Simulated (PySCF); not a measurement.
Single-point calculation of LaOOH

- system: LaOOH
- method: RKS-based PBE0, La def2-TZVP with ECP46, O def2-TZVP, H def2-TZVP; non-relativistic Hamiltonian with a scalar-relativistic core potential; density fitting (PySCF 2.14.0)

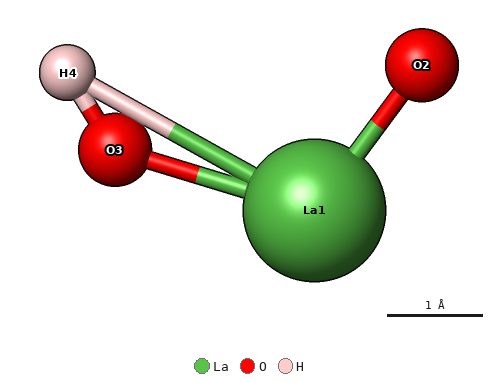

The structure (ball-and-stick view, seen on its broad side; atoms are numbered from 1 in the order of the input). Sticks mark near contacts. Bond lengths as drawn: H–La 2.98 Å, H–O 0.96 Å and La–O 1.93 to 2.20 Å.

The input:
```python
from pyscf import gto, scf, dft
mol = gto.M(atom='''
La     0.043771    -0.081316    -0.223008
O      1.550173     0.262980     0.938680
O     -1.843640     0.375332     0.818323
H     -2.124395     0.693225     1.676046''',
    basis={'La': 'def2-TZVP', 'O': 'def2-TZVP', 'H': 'def2-TZVP'},
    ecp={'La': 'def2-TZVP'},
    charge=0, spin=0)
mf = dft.RKS(mol, xc='PBE0')
mf.grids.atom_grid = (50, 194)
mf.grids.prune = None
aux = {'La': 'def2-universal-JKFIT', 'O': 'def2-universal-JKFIT', 'H': 'def2-universal-JKFIT'}
mf = mf.density_fit(auxbasis=aux)
mf.conv_tol = 1e-08
mf.diis_space = 10
mf.max_cycle = 60
mf.verbose = 4
# dm0: spherical densities of the free atoms in this basis, scaled to the electron count
mf.diis, mf.max_cycle = scf.ADIIS(), 15
mf.kernel(dm0)
mf.diis, mf.max_cycle = True, 60
mf.kernel(mf.make_rdm1())
```

The script is an equivalent of the set-up of the self-consistent field. The run itself was carried out by a driver, which started from the orbitals of the step before it where there was one and computed the further properties.

Launch command:
```bash
OMP_NUM_THREADS=2 python axn.py task.json out
```

Output:
```
init E= -182.334171292981
  HOMO = -0.43547279823744  LUMO = -0.122443782717191  gap/eV = 8.51795
cycle= 1 E= -182.087176916909  delta_E= 0.247  |g|= 1.56  |ddm|= 2.42
  HOMO = -0.0592338342855202  LUMO = -0.0175877946641733  gap/eV = 1.13325
cycle= 2 E= -173.506618786102  delta_E= 8.58  |g|= 4.57  |ddm|= 3.79
  HOMO = -0.10809292854827  LUMO = -0.0587598180981147  gap/eV = 1.34242
cycle= 3 E= -181.881737012762  delta_E= -8.38  |g|= 1.92  |ddm|= 3.23
  HOMO = -0.220662420046638  LUMO = -0.0581243722105214  gap/eV = 4.42289
cycle= 4 E= -182.604904550133  delta_E= -0.723  |g|= 0.149  |ddm|= 0.895
  HOMO = -0.217845384870853  LUMO = -0.0674236201791365  gap/eV = 4.09318
cycle= 5 E= -182.590040210525  delta_E= 0.0149  |g|= 0.314  |ddm|= 0.278
  HOMO = -0.232721341118194  LUMO = -0.0647572900958149  gap/eV = 4.57053
cycle= 6 E= -182.608584112163  delta_E= -0.0185  |g|= 0.0721  |ddm|= 0.132
  HOMO = -0.22344882069288  LUMO = -0.062569243979116  gap/eV = 4.37776
cycle= 7 E= -182.608422791877  delta_E= 0.000161  |g|= 0.0783  |ddm|= 0.0819
  HOMO = -0.230112081663115  LUMO = -0.0615875496368734  gap/eV = 4.58579
cycle= 8 E= -182.609163160697  delta_E= -0.00074  |g|= 0.0439  |ddm|= 0.0501
  HOMO = -0.224179395543694  LUMO = -0.0628711561882704  gap/eV = 4.38942
cycle= 9 E= -182.609057903305  delta_E= 0.000105  |g|= 0.0504  |ddm|= 0.0472
  HOMO = -0.228182653669545  LUMO = -0.0628053423835319  gap/eV = 4.50015
cycle= 10 E= -182.609542689121  delta_E= -0.000485  |g|= 0.0108  |ddm|= 0.0243
  HOMO = -0.228159896682384  LUMO = -0.0622560670768302  gap/eV = 4.51447
cycle= 11 E= -182.609481146513  delta_E= 6.15e-05  |g|= 0.0212  |ddm|= 0.0173
  HOMO = -0.227776672809501  LUMO = -0.0624357318858975  gap/eV = 4.49916
cycle= 12 E= -182.609561520064  delta_E= -8.04e-05  |g|= 0.00477  |ddm|= 0.00834
  HOMO = -0.228054813046149  LUMO = -0.0625549958889519  gap/eV = 4.50348
cycle= 13 E= -182.609563232789  delta_E= -1.71e-06  |g|= 0.00381  |ddm|= 0.00454
  HOMO = -0.227793233455377  LUMO = -0.0625623781640441  gap/eV = 4.49616
cycle= 14 E= -182.609564823996  delta_E= -1.59e-06  |g|= 0.00238  |ddm|= 0.00258
  HOMO = -0.228173423368482  LUMO = -0.0624971119565178  gap/eV = 4.50828
cycle= 15 E= -182.609563776664  delta_E= 1.05e-06  |g|= 0.00331  |ddm|= 0.00271
SCF not converged.
init E= -182.609563776664
  HOMO = -0.227182819077379  LUMO = -0.0626228373927429  gap/eV = 4.47791
cycle= 1 E= -182.609546928809  delta_E= 1.68e-05  |g|= 0.00975  |ddm|= 0.00632
  HOMO = -0.230239535838894  LUMO = -0.0622813961603995  gap/eV = 4.57037
cycle= 2 E= -182.609396289804  delta_E= 0.000151  |g|= 0.0291  |ddm|= 0.0187
  HOMO = -0.227918919384632  LUMO = -0.0625271201622114  gap/eV = 4.50054
cycle= 3 E= -182.609565706939  delta_E= -0.000169  |g|= 0.00118  |ddm|= 0.014
  HOMO = -0.227934398316687  LUMO = -0.0625322333025347  gap/eV = 4.50082
cycle= 4 E= -182.609565964452  delta_E= -2.58e-07  |g|= 2.71e-05  |ddm|= 0.000567
  HOMO = -0.227936383934156  LUMO = -0.0625332822015771  gap/eV = 4.50085
cycle= 5 E= -182.609565964629  delta_E= -1.77e-10  |g|= 5.23e-06  |ddm|= 3.24e-05
  HOMO = -0.227935993057909  LUMO = -0.0625331381427702  gap/eV = 4.50084
```

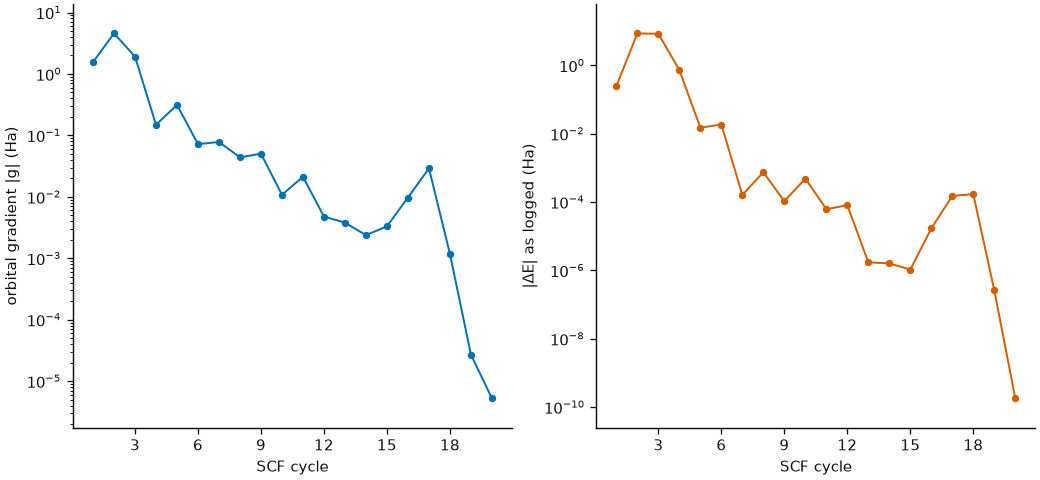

Convergence of the self-consistent field: orbital gradient |g| and size of the energy change against the SCF cycle. All cycles printed in the log are drawn one after another.

```
Extra cycle  E= -182.609565964628  delta_E= 1.42e-12  |g|= 5.77e-06  |ddm|= 8.86e-06
converged SCF energy = -182.609565964628
```

Key numbers:

```json
{"quantity": "outcome", "value": "converged"}
{"quantity": "SCF energy", "value": "−182.609566 hartree"}
{"quantity": "hardware", "value": "2 threads of Arm Neoverse N1, 98 GiB of memory available, shared host"}
{"quantity": "wall time", "value": "12 s (CPU time 20 s)"}
{"quantity": "peak memory", "value": "0.42 GiB"}
```
